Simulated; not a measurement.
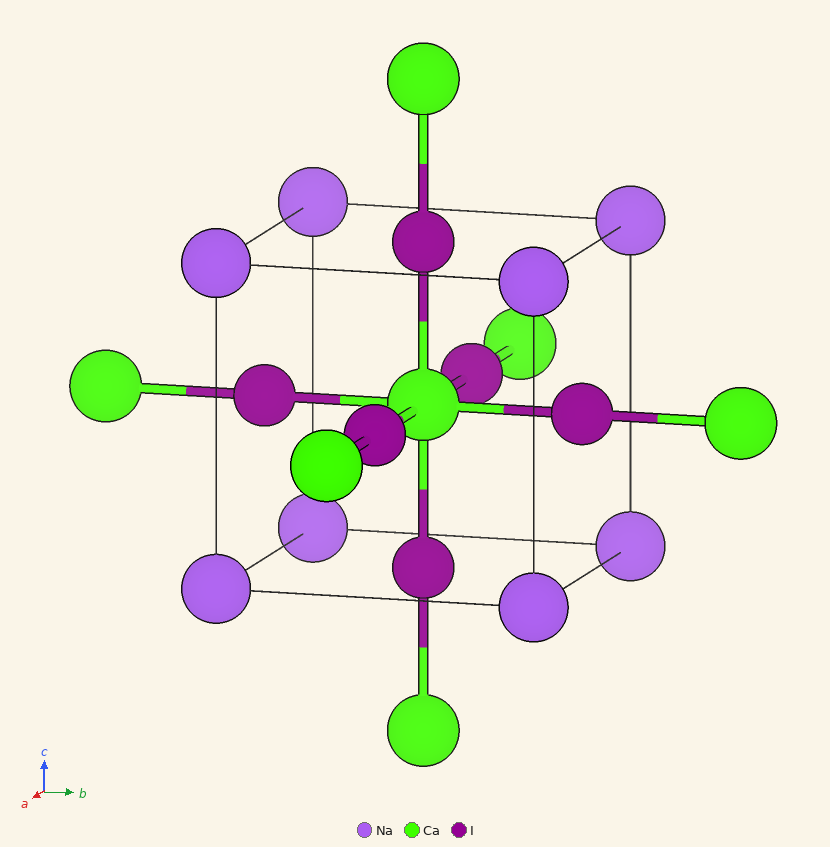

Crystal structure, ball-and-stick style, seen slightly off an axis. Atoms at the boundary of the conventional unit cell (the box) are drawn once for each face, edge or corner they touch. Bonds that leave the box are completed with the atoms at their other ends.

NaCaI3, cubic perovskite, space group Pm-3m (No. 221), a = 6.157 Å, b = 6.157 Å, c = 6.157 Å, α = 90.00°, β = 90.00°, γ = 90.00°. Origin of the cell: a structure type filled with these elements by a generator (whether the compound takes this form wasn't checked). The cell was then strained or its atoms displaced on purpose. It was the input of a calculation with the program.

This one geometry was computed with an electronic-structure code (DFT, plane waves, PAW) at three levels of theory: PBE, HSE06 and r2SCAN. It was relaxed with r2SCAN and then strained.

How does the band gap change with the level of theory?

PBE: a gap of 2.41 eV, indirect; r2SCAN: a gap of 3.08 eV, indirect; HSE06: a gap of 3.34 eV, indirect.

Collect the results in a table.

| level | cutoff (eV) | k-mesh of the run's cell | gap (eV) | pressure (GPa) |
| --- | --- | --- | --- | --- |
| PBE | 420 | 4×4×4 | 2.41 | -0.1 |
| HSE06 | 420 | 2×2×2 | 3.34 | 0.0 |
| r2SCAN | 500 | 4×4×4 | 3.08 | -0.2 |

Gaps are taken on the k-mesh, the band path or extra points of each run.

Wall times with 5 atoms in the input: PBE single point, 3.5 s; r2SCAN single point, 7.6 s; HSE06 single point, 44 s. They ran on 2 threads of Intel Xeon Platinum 8375C (Ice Lake). Launch command: `dft run input.yaml --threads 2 --pin off --max-ram 2211MiB --backend cpu --events-out ev --progress --plain --runs-dir out`. This isn't a like-for-like benchmark. The hosts were shared, and the program was a development build.
